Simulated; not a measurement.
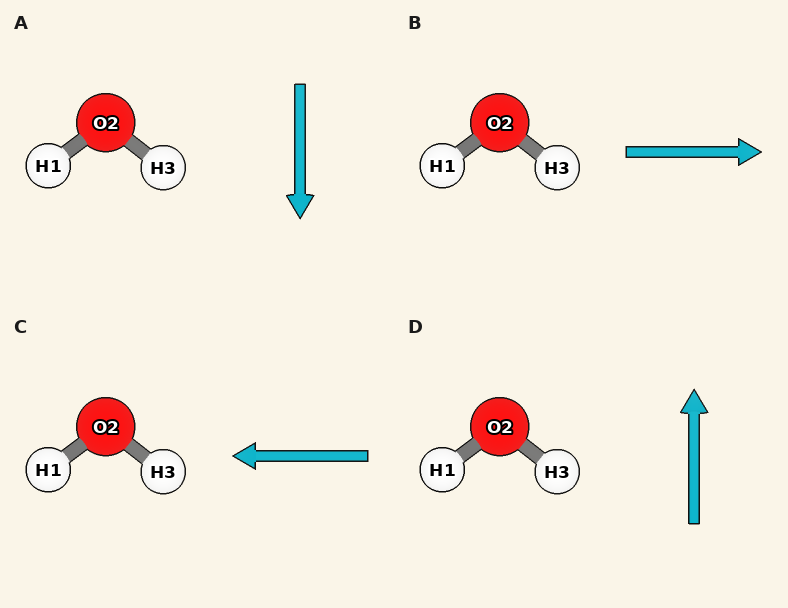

The same molecule four times, each with an arrow. Computed geometry: PBE0-D4/def2-TZVP optimisation. Properties computed with RKS PBE0-D4/def2-TZVP.

Which arrow points along the dipole moment, from the negative to the positive end?

Answer. A. The dipole moment is 2.07 D; it points from the side of O2 to the side of H1, H3 (the outermost atoms at the two ends).

Run time: the PBE0-D4/def2-TZVP vibrational analysis behind this (3 atoms in its input) needed 0.8 s on 4 threads (processor not recorded). The program was a development build.
